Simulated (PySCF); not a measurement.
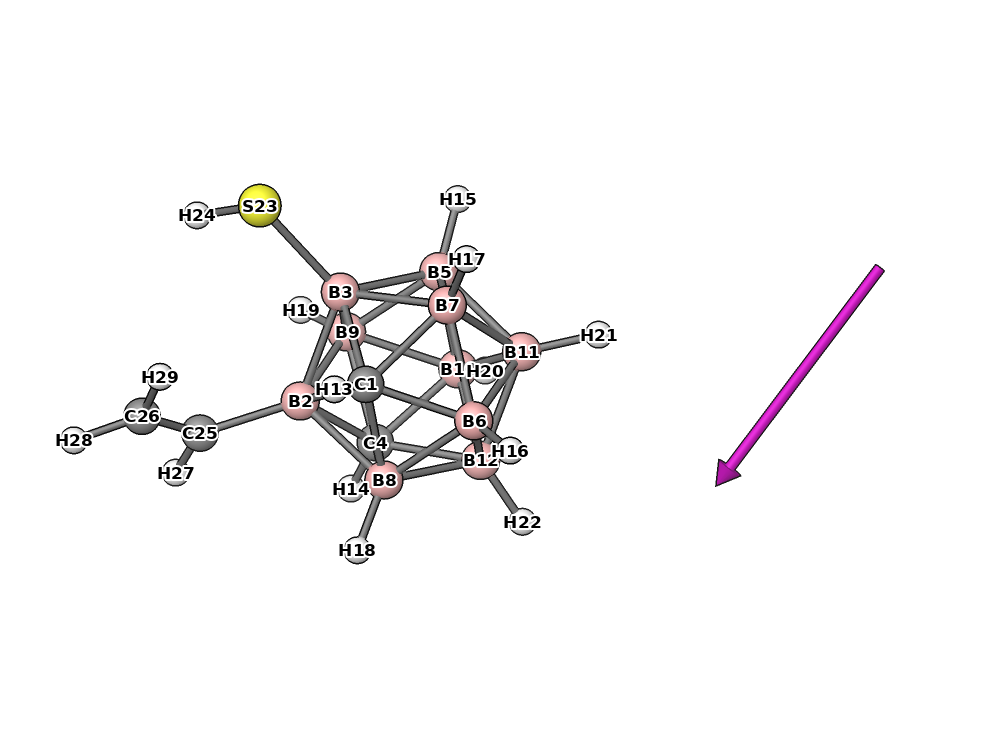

The arrow beside the molecule shows the direction of the dipole moment, from the negative to the positive end (its length means nothing). The computed structure is the end point of a GFN2-xTB optimisation. No frequency run is at hand to confirm it as a minimum. Method: B3LYP/6-31G*, gas phase (PySCF 2.14.0).

**How large is the dipole moment?**

3.61 D; it points from the side of H15 to the side of H28 (the outermost atoms at the two ends).

The geometry is semi-empirical. Around B such bond lengths and angles can be off by a tenth of an ångström or more and by several degrees, and values that hang on the shape move with them.

Cost: the PySCF run behind this (29 atoms in its input) took 1.8 min of wall time on one thread of Arm Neoverse N1, with a peak memory of 0.55 GiB. The host was shared with other jobs.
